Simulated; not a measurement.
# Run report: AlH$_{3}$, molecular dynamics (part 1 of 3)

- system: AlH$_{3}$
- method: RKS PBE0-D4/cc-pVDZ

It belongs to a series of runs on one base structure; here: dynamics from the highest image of the converged band. Figures and captions count atoms from 1; the log counts them from 0 in places.

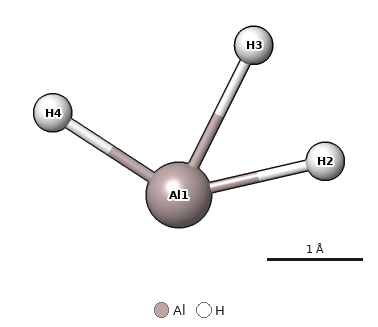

**Figure 1.** The input geometry (ball-and-stick view, seen at a tilt; atoms are numbered from 1 in the order of the input). Sticks mark near contacts.

**The input**
```yaml
crystal:
  periodic: [false, false, false]
  atoms:
    - { symbol: Al, position_ang: [-0.270531, 0.001, 0.597305] }
    - { symbol: H, position_ang: [1.140094, 0.000574, 1.333756] }
    - { symbol: H, position_ang: [1.393452, -0.001231, -0.092447] }
    - { symbol: H, position_ang: [-0.693815, -0.000344, -0.932516] }
basis:
  gaussian: { orbitals: cc-pVDZ }
hamiltonian:
  xc: pbe0
  dispersion: d4
md:
  timestep: 0.5
  n_steps: 200
  ensemble: nve
  temperature: 100.0
  initial_velocities: maxwell_boltzmann
  seed: 8776
```

Hardware: 1 thread of Intel Xeon (Granite Rapids), 32 GiB of memory available, shared host.

Launch command:
```bash
dft run input.yaml --threads 1 --pin off --max-ram 2048MiB --backend cpu --events-out ev --progress --plain --runs-dir out
```

**What the program printed**
```
Engine: dft, x86_64-unknown-linux-gnu
Functional definition: PBE0
  parameter a = 0.25
  parameter kappa = 0.804
  parameter beta = 0.06672455060314922
  exchange = (1 - a)*pbe_x(kappa = kappa, mu = beta*pi^2/3) + a*exact_x
  correlation = pbe_c(beta = beta)
366 factors; integrals over basis functions are off by at most 5.3e-4 eV
mean field evaluation 1: about -6637.5000 eV, gradient 1.4e1 eV
mean field evaluation 2: about -6636.4714 eV, gradient 1.8e1 eV
mean field evaluation 4: about -6638.7328 eV, gradient 5.0e-1 eV
mean field evaluation 8: about -6638.7340 eV, gradient 6.9e-3 eV
mean field -6638.73404866 eV, -243.9689763926 hartree, gradient 8.9e-6 eV, S^2 0.000000; 0 other end points of the search recorded, 0 dependent functions left out
the calculation of the forces begins
reference -6638.73407370 eV, -243.9689773128 hartree; 8, 8 occupied and 25, 25 virtual orbitals, 366 factors
md step     0: t =     0.00 fs  T =   100.0 K  F+E_penalty+E_count = -6638.75898873 eV  E_kin = 0.025852 eV  conserved = -6638.73313673 eV  (21 SCF iters)
these checks for a lower state are left out or cut short: starts, cluster_reference, orbital_swaps, neighbouring_geometries, increment
366 factors; integrals over basis functions are off by at most 5.4e-4 eV
mean field evaluation 16: about -6638.7335 eV, gradient 9.9e-5 eV
mean field -6638.73345571 eV, -243.9689546024 hartree, gradient 1.0e-5 eV, S^2 0.000000; 0 other end points of the search recorded, 0 dependent functions left out
the calculation of the forces begins
reference -6638.73348075 eV, -243.9689555224 hartree; 8, 8 occupied and 25, 25 virtual orbitals, 366 factors
md step     1: t =     0.50 fs  T =    98.1 K  F+E_penalty+E_count = -6638.75850069 eV  E_kin = 0.025368 eV  conserved = -6638.73313257 eV  (20 SCF iters)
[... from here on the SCF iterations and repeated set-up lines of each step are left out, up to the last step ...]
md step     2: t =     1.00 fs  T =    93.9 K  F+E_penalty+E_count = -6638.75739451 eV  E_kin = 0.024269 eV  conserved = -6638.73312526 eV  (20 SCF iters)
md step     3: t =     1.50 fs  T =    87.7 K  F+E_penalty+E_count = -6638.75578124 eV  E_kin = 0.022666 eV  conserved = -6638.73311567 eV  (20 SCF iters)
md step     4: t =     2.00 fs  T =    80.1 K  F+E_penalty+E_count = -6638.75380909 eV  E_kin = 0.020704 eV  conserved = -6638.73310476 eV  (20 SCF iters)
md step     5: t =     2.50 fs  T =    71.8 K  F+E_penalty+E_count = -6638.75164802 eV  E_kin = 0.018554 eV  conserved = -6638.73309355 eV  (17 SCF iters)
md step     6: t =     3.00 fs  T =    63.4 K  F+E_penalty+E_count = -6638.74947435 eV  E_kin = 0.016391 eV  conserved = -6638.73308300 eV  (17 SCF iters)
md step     7: t =     3.50 fs  T =    55.6 K  F+E_penalty+E_count = -6638.74745598 eV  E_kin = 0.014382 eV  conserved = -6638.73307349 eV  (17 SCF iters)
md step     8: t =     4.00 fs  T =    49.0 K  F+E_penalty+E_count = -6638.74574179 eV  E_kin = 0.012676 eV  conserved = -6638.73306595 eV  (17 SCF iters)
md step     9: t =     4.50 fs  T =    44.1 K  F+E_penalty+E_count = -6638.74445191 eV  E_kin = 0.011391 eV  conserved = -6638.73306051 eV  (17 SCF iters)
md step    10: t =     5.00 fs  T =    41.1 K  F+E_penalty+E_count = -6638.74367362 eV  E_kin = 0.010616 eV  conserved = -6638.73305724 eV  (17 SCF iters)
md step    11: t =     5.50 fs  T =    40.2 K  F+E_penalty+E_count = -6638.74346025 eV  E_kin = 0.010404 eV  conserved = -6638.73305594 eV  (17 SCF iters)
md step    12: t =     6.00 fs  T =    41.7 K  F+E_penalty+E_count = -6638.74383394 eV  E_kin = 0.010778 eV  conserved = -6638.73305609 eV  (20 SCF iters)
md step    13: t =     6.50 fs  T =    45.4 K  F+E_penalty+E_count = -6638.74479238 eV  E_kin = 0.011735 eV  conserved = -6638.73305727 eV  (20 SCF iters)
md step    14: t =     7.00 fs  T =    51.3 K  F+E_penalty+E_count = -6638.74631776 eV  E_kin = 0.013259 eV  conserved = -6638.73305869 eV  (20 SCF iters)
md step    15: t =     7.50 fs  T =    59.3 K  F+E_penalty+E_count = -6638.74838911 eV  E_kin = 0.015330 eV  conserved = -6638.73305947 eV  (21 SCF iters)
md step    16: t =     8.00 fs  T =    69.4 K  F+E_penalty+E_count = -6638.75099591 eV  E_kin = 0.017937 eV  conserved = -6638.73305879 eV  (21 SCF iters)
md step    17: t =     8.50 fs  T =    81.6 K  F+E_penalty+E_count = -6638.75415195 eV  E_kin = 0.021096 eV  conserved = -6638.73305570 eV  (20 SCF iters)
md step    18: t =     9.00 fs  T =    96.2 K  F+E_penalty+E_count = -6638.75790920 eV  E_kin = 0.024860 eV  conserved = -6638.73304954 eV  (20 SCF iters)
md step    19: t =     9.50 fs  T =   113.5 K  F+E_penalty+E_count = -6638.76236904 eV  E_kin = 0.029329 eV  conserved = -6638.73303976 eV  (20 SCF iters)
md step    20: t =    10.00 fs  T =   134.1 K  F+E_penalty+E_count = -6638.76769102 eV  E_kin = 0.034665 eV  conserved = -6638.73302624 eV  (20 SCF iters)
md step    21: t =    10.50 fs  T =   158.9 K  F+E_penalty+E_count = -6638.77409706 eV  E_kin = 0.041088 eV  conserved = -6638.73300858 eV  (23 SCF iters)
md step    22: t =    11.00 fs  T =   189.1 K  F+E_penalty+E_count = -6638.78187372 eV  E_kin = 0.048887 eV  conserved = -6638.73298709 eV  (21 SCF iters)
md step    23: t =    11.50 fs  T =   225.9 K  F+E_penalty+E_count = -6638.79136990 eV  E_kin = 0.058408 eV  conserved = -6638.73296197 eV  (21 SCF iters)
md step    24: t =    12.00 fs  T =   271.0 K  F+E_penalty+E_count = -6638.80299399 eV  E_kin = 0.070061 eV  conserved = -6638.73293348 eV  (21 SCF iters)
md step    25: t =    12.50 fs  T =   326.1 K  F+E_penalty+E_count = -6638.81721109 eV  E_kin = 0.084309 eV  conserved = -6638.73290175 eV  (21 SCF iters)
md step    26: t =    13.00 fs  T =   393.3 K  F+E_penalty+E_count = -6638.83454221 eV  E_kin = 0.101675 eV  conserved = -6638.73286675 eV  (20 SCF iters)
md step    27: t =    13.50 fs  T =   474.8 K  F+E_penalty+E_count = -6638.85556656 eV  E_kin = 0.122738 eV  conserved = -6638.73282831 eV  (21 SCF iters)
md step    28: t =    14.00 fs  T =   573.0 K  F+E_penalty+E_count = -6638.88092650 eV  E_kin = 0.148140 eV  conserved = -6638.73278626 eV  (21 SCF iters)
md step    29: t =    14.50 fs  T =   690.8 K  F+E_penalty+E_count = -6638.91133332 eV  E_kin = 0.178593 eV  conserved = -6638.73274049 eV  (21 SCF iters, 3 dispersion substeps)
md step    30: t =    15.00 fs  T =   831.2 K  F+E_penalty+E_count = -6638.94757005 eV  E_kin = 0.214878 eV  conserved = -6638.73269185 eV  (21 SCF iters, 3 dispersion substeps)
md step    31: t =    15.50 fs  T =   997.4 K  F+E_penalty+E_count = -6638.99048658 eV  E_kin = 0.257845 eV  conserved = -6638.73264200 eV  (21 SCF iters, 3 dispersion substeps)
md step    32: t =    16.00 fs  T =  1192.9 K  F+E_penalty+E_count = -6639.04098096 eV  E_kin = 0.308387 eV  conserved = -6638.73259389 eV  (21 SCF iters, 3 dispersion substeps)
md step    33: t =    16.50 fs  T =  1421.2 K  F+E_penalty+E_count = -6639.09996167 eV  E_kin = 0.367410 eV  conserved = -6638.73255210 eV  (21 SCF iters, 3 dispersion substeps)
md step    34: t =    17.00 fs  T =  1685.6 K  F+E_penalty+E_count = -6639.16828687 eV  E_kin = 0.435764 eV  conserved = -6638.73252289 eV  (21 SCF iters, 3 dispersion substeps)
md step    35: t =    17.50 fs  T =  1988.9 K  F+E_penalty+E_count = -6639.24667898 eV  E_kin = 0.514165 eV  conserved = -6638.73251398 eV  (21 SCF iters, 3 dispersion substeps)
md step    36: t =    18.00 fs  T =  2332.8 K  F+E_penalty+E_count = -6639.33561731 eV  E_kin = 0.603083 eV  conserved = -6638.73253429 eV  (21 SCF iters, 3 dispersion substeps)
md step    37: t =    18.50 fs  T =  2717.9 K  F+E_penalty+E_count = -6639.43521504 eV  E_kin = 0.702623 eV  conserved = -6638.73259246 eV  (21 SCF iters, 3 dispersion substeps)
md step    38: t =    19.00 fs  T =  3142.5 K  F+E_penalty+E_count = -6639.54509630 eV  E_kin = 0.812401 eV  conserved = -6638.73269553 eV  (21 SCF iters, 3 dispersion substeps)
md step    39: t =    19.50 fs  T =  3603.0 K  F+E_penalty+E_count = -6639.66429413 eV  E_kin = 0.931447 eV  conserved = -6638.73284717 eV  (21 SCF iters, 3 dispersion substeps)
md step    40: t =    20.00 fs  T =  4093.1 K  F+E_penalty+E_count = -6639.79119552 eV  E_kin = 1.058151 eV  conserved = -6638.73304485 eV  (21 SCF iters, 3 dispersion substeps)
md step    41: t =    20.50 fs  T =  4604.2 K  F+E_penalty+E_count = -6639.92356430 eV  E_kin = 1.190285 eV  conserved = -6638.73327963 eV  (21 SCF iters, 3 dispersion substeps)
md step    42: t =    21.00 fs  T =  5125.8 K  F+E_penalty+E_count = -6640.05865069 eV  E_kin = 1.325114 eV  conserved = -6638.73353695 eV  (20 SCF iters, 3 dispersion substeps)
md step    43: t =    21.50 fs  T =  5645.9 K  F+E_penalty+E_count = -6640.19337673 eV  E_kin = 1.459577 eV  conserved = -6638.73380016 eV  (19 SCF iters, 3 dispersion substeps)
md step    44: t =    22.00 fs  T =  6152.4 K  F+E_penalty+E_count = -6640.32456265 eV  E_kin = 1.590510 eV  conserved = -6638.73405240 eV  (21 SCF iters, 3 dispersion substeps)
md step    45: t =    22.50 fs  T =  6633.4 K  F+E_penalty+E_count = -6640.44915565 eV  E_kin = 1.714876 eV  conserved = -6638.73427995 eV  (19 SCF iters, 3 dispersion substeps)
md step    46: t =    23.00 fs  T =  7078.6 K  F+E_penalty+E_count = -6640.56442097 eV  E_kin = 1.829947 eV  conserved = -6638.73447395 eV  (19 SCF iters, 3 dispersion substeps)
md step    47: t =    23.50 fs  T =  7478.9 K  F+E_penalty+E_count = -6640.66807434 eV  E_kin = 1.933444 eV  conserved = -6638.73463043 eV  (19 SCF iters, 3 dispersion substeps)
md step    48: t =    24.00 fs  T =  7827.6 K  F+E_penalty+E_count = -6640.75834738 eV  E_kin = 2.023599 eV  conserved = -6638.73474850 eV  (19 SCF iters, 3 dispersion substeps)
md step    49: t =    24.50 fs  T =  8120.0 K  F+E_penalty+E_count = -6640.83400350 eV  E_kin = 2.099174 eV  conserved = -6638.73482995 eV  (18 SCF iters, 3 dispersion substeps)
md step    50: t =    25.00 fs  T =  8353.1 K  F+E_penalty+E_count = -6640.89431464 eV  E_kin = 2.159436 eV  conserved = -6638.73487884 eV  (18 SCF iters, 3 dispersion substeps)
md step    51: t =    25.50 fs  T =  8525.9 K  F+E_penalty+E_count = -6640.93900543 eV  E_kin = 2.204106 eV  conserved = -6638.73489985 eV  (18 SCF iters, 3 dispersion substeps)
md step    52: t =    26.00 fs  T =  8638.7 K  F+E_penalty+E_count = -6640.96818193 eV  E_kin = 2.233283 eV  conserved = -6638.73489844 eV  (18 SCF iters, 3 dispersion substeps)
md step    53: t =    26.50 fs  T =  8693.2 K  F+E_penalty+E_count = -6640.98224920 eV  E_kin = 2.247369 eV  conserved = -6638.73487982 eV  (18 SCF iters, 3 dispersion substeps)
md step    54: t =    27.00 fs  T =  8691.7 K  F+E_penalty+E_count = -6640.98182894 eV  E_kin = 2.246980 eV  conserved = -6638.73484892 eV  (18 SCF iters, 3 dispersion substeps)
md step    55: t =    27.50 fs  T =  8637.1 K  F+E_penalty+E_count = -6640.96768058 eV  E_kin = 2.232870 eV  conserved = -6638.73481037 eV  (19 SCF iters, 3 dispersion substeps)
md step    56: t =    28.00 fs  T =  8532.7 K  F+E_penalty+E_count = -6640.94063131 eV  E_kin = 2.205863 eV  conserved = -6638.73476800 eV  (19 SCF iters, 3 dispersion substeps)
md step    57: t =    28.50 fs  T =  8381.5 K  F+E_penalty+E_count = -6640.90152255 eV  E_kin = 2.166798 eV  conserved = -6638.73472498 eV  (19 SCF iters, 3 dispersion substeps)
md step    58: t =    29.00 fs  T =  8186.9 K  F+E_penalty+E_count = -6640.85116819 eV  E_kin = 2.116484 eV  conserved = -6638.73468460 eV  (19 SCF iters, 3 dispersion substeps)
md step    59: t =    29.50 fs  T =  7951.7 K  F+E_penalty+E_count = -6640.79031926 eV  E_kin = 2.055670 eV  conserved = -6638.73464928 eV  (20 SCF iters, 3 dispersion substeps)
md step    60: t =    30.00 fs  T =  7678.4 K  F+E_penalty+E_count = -6640.71963730 eV  E_kin = 1.985017 eV  conserved = -6638.73462078 eV  (20 SCF iters, 3 dispersion substeps)
md step    61: t =    30.50 fs  T =  7369.2 K  F+E_penalty+E_count = -6640.63967690 eV  E_kin = 1.905077 eV  conserved = -6638.73459971 eV  (20 SCF iters, 3 dispersion substeps)
md step    62: t =    31.00 fs  T =  7025.8 K  F+E_penalty+E_count = -6640.55088680 eV  E_kin = 1.816302 eV  conserved = -6638.73458436 eV  (20 SCF iters, 3 dispersion substeps)
md step    63: t =    31.50 fs  T =  6649.7 K  F+E_penalty+E_count = -6640.45364305 eV  E_kin = 1.719073 eV  conserved = -6638.73457013 eV  (20 SCF iters, 3 dispersion substeps)
md step    64: t =    32.00 fs  T =  6242.4 K  F+E_penalty+E_count = -6640.34832265 eV  E_kin = 1.613773 eV  conserved = -6638.73454962 eV  (20 SCF iters, 3 dispersion substeps)
md step    65: t =    32.50 fs  T =  5805.8 K  F+E_penalty+E_count = -6640.23541588 eV  E_kin = 1.500903 eV  conserved = -6638.73451276 eV  (20 SCF iters, 3 dispersion substeps)
md step    66: t =    33.00 fs  T =  5342.8 K  F+E_penalty+E_count = -6640.11566632 eV  E_kin = 1.381217 eV  conserved = -6638.73444973 eV  (20 SCF iters, 3 dispersion substeps)
md step    67: t =    33.50 fs  T =  4857.8 K  F+E_penalty+E_count = -6639.99020373 eV  E_kin = 1.255850 eV  conserved = -6638.73435373 eV  (21 SCF iters, 3 dispersion substeps)
md step    68: t =    34.00 fs  T =  4357.1 K  F+E_penalty+E_count = -6639.86063059 eV  E_kin = 1.126409 eV  conserved = -6638.73422136 eV  (20 SCF iters, 3 dispersion substeps)
md step    69: t =    34.50 fs  T =  3848.8 K  F+E_penalty+E_count = -6639.72904762 eV  E_kin = 0.994992 eV  conserved = -6638.73405551 eV  (21 SCF iters, 3 dispersion substeps)
md step    70: t =    35.00 fs  T =  3342.6 K  F+E_penalty+E_count = -6639.59799830 eV  E_kin = 0.864132 eV  conserved = -6638.73386642 eV  (21 SCF iters, 3 dispersion substeps)
md step    71: t =    35.50 fs  T =  2849.5 K  F+E_penalty+E_count = -6639.47032582 eV  E_kin = 0.736656 eV  conserved = -6638.73367014 eV  (21 SCF iters, 3 dispersion substeps)
md step    72: t =    36.00 fs  T =  2380.8 K  F+E_penalty+E_count = -6639.34896115 eV  E_kin = 0.615475 eV  conserved = -6638.73348622 eV  (21 SCF iters, 3 dispersion substeps)
md step    73: t =    36.50 fs  T =  1947.1 K  F+E_penalty+E_count = -6639.23668712 eV  E_kin = 0.503358 eV  conserved = -6638.73332908 eV  (21 SCF iters, 3 dispersion substeps)
md step    74: t =    37.00 fs  T =  1558.1 K  F+E_penalty+E_count = -6639.13599107 eV  E_kin = 0.402795 eV  conserved = -6638.73319625 eV  (21 SCF iters, 3 dispersion substeps)
md step    75: t =    37.50 fs  T =  1222.6 K  F+E_penalty+E_count = -6639.04914192 eV  E_kin = 0.316075 eV  conserved = -6638.73306671 eV  (21 SCF iters, 3 dispersion substeps)
md step    76: t =    38.00 fs  T =   950.1 K  F+E_penalty+E_count = -6638.97852985 eV  E_kin = 0.245628 eV  conserved = -6638.73290217 eV  (22 SCF iters, 3 dispersion substeps)
md step    77: t =    38.50 fs  T =   752.5 K  F+E_penalty+E_count = -6638.92720392 eV  E_kin = 0.194539 eV  conserved = -6638.73266488 eV  (22 SCF iters, 3 dispersion substeps)
md step    78: t =    39.00 fs  T =   646.2 K  F+E_penalty+E_count = -6638.89938529 eV  E_kin = 0.167051 eV  conserved = -6638.73233468 eV  (22 SCF iters, 3 dispersion substeps)
md step    79: t =    39.50 fs  T =   652.8 K  F+E_penalty+E_count = -6638.90069476 eV  E_kin = 0.168768 eV  conserved = -6638.73192648 eV  (22 SCF iters, 3 dispersion substeps)
md step    80: t =    40.00 fs  T =   798.1 K  F+E_penalty+E_count = -6638.93783656 eV  E_kin = 0.206331 eV  conserved = -6638.73150569 eV  (22 SCF iters, 3 dispersion substeps)
md step    81: t =    40.50 fs  T =  1107.6 K  F+E_penalty+E_count = -6639.01753616 eV  E_kin = 0.286345 eV  conserved = -6638.73119153 eV  (21 SCF iters, 3 dispersion substeps)
md step    82: t =    41.00 fs  T =  1599.8 K  F+E_penalty+E_count = -6639.14471611 eV  E_kin = 0.413579 eV  conserved = -6638.73113705 eV  (21 SCF iters, 3 dispersion substeps)
md step    83: t =    41.50 fs  T =  2277.5 K  F+E_penalty+E_count = -6639.32024306 eV  E_kin = 0.588768 eV  conserved = -6638.73147508 eV  (21 SCF iters, 3 dispersion substeps)
md step    84: t =    42.00 fs  T =  3120.7 K  F+E_penalty+E_count = -6639.53902334 eV  E_kin = 0.806771 eV  conserved = -6638.73225214 eV  (21 SCF iters, 3 dispersion substeps)
md step    85: t =    42.50 fs  T =  4084.9 K  F+E_penalty+E_count = -6639.78940340 eV  E_kin = 1.056024 eV  conserved = -6638.73337892 eV  (20 SCF iters, 3 dispersion substeps)
md step    86: t =    43.00 fs  T =  5105.4 K  F+E_penalty+E_count = -6640.05449320 eV  E_kin = 1.319840 eV  conserved = -6638.73465367 eV  (20 SCF iters, 3 dispersion substeps)
md step    87: t =    43.50 fs  T =  6108.8 K  F+E_penalty+E_count = -6640.31508921 eV  E_kin = 1.579247 eV  conserved = -6638.73584192 eV  (20 SCF iters, 3 dispersion substeps)
md step    88: t =    44.00 fs  T =  7025.9 K  F+E_penalty+E_count = -6640.55309128 eV  E_kin = 1.816327 eV  conserved = -6638.73676391 eV  (20 SCF iters, 3 dispersion substeps)
md step    89: t =    44.50 fs  T =  7801.7 K  F+E_penalty+E_count = -6640.75421682 eV  E_kin = 2.016891 eV  conserved = -6638.73732609 eV  (20 SCF iters, 3 dispersion substeps)
md step    90: t =    45.00 fs  T =  8401.3 K  F+E_penalty+E_count = -6640.90943855 eV  E_kin = 2.171916 eV  conserved = -6638.73752211 eV  (19 SCF iters, 3 dispersion substeps)
```

Timing: the PBE0-D4/cc-pVDZ dynamics run behind this (4 atoms in its input) took 53 s of wall time on one thread of Intel Xeon 6975P-C (Granite Rapids). The machine was shared, so the time is rough. The program was a development build.
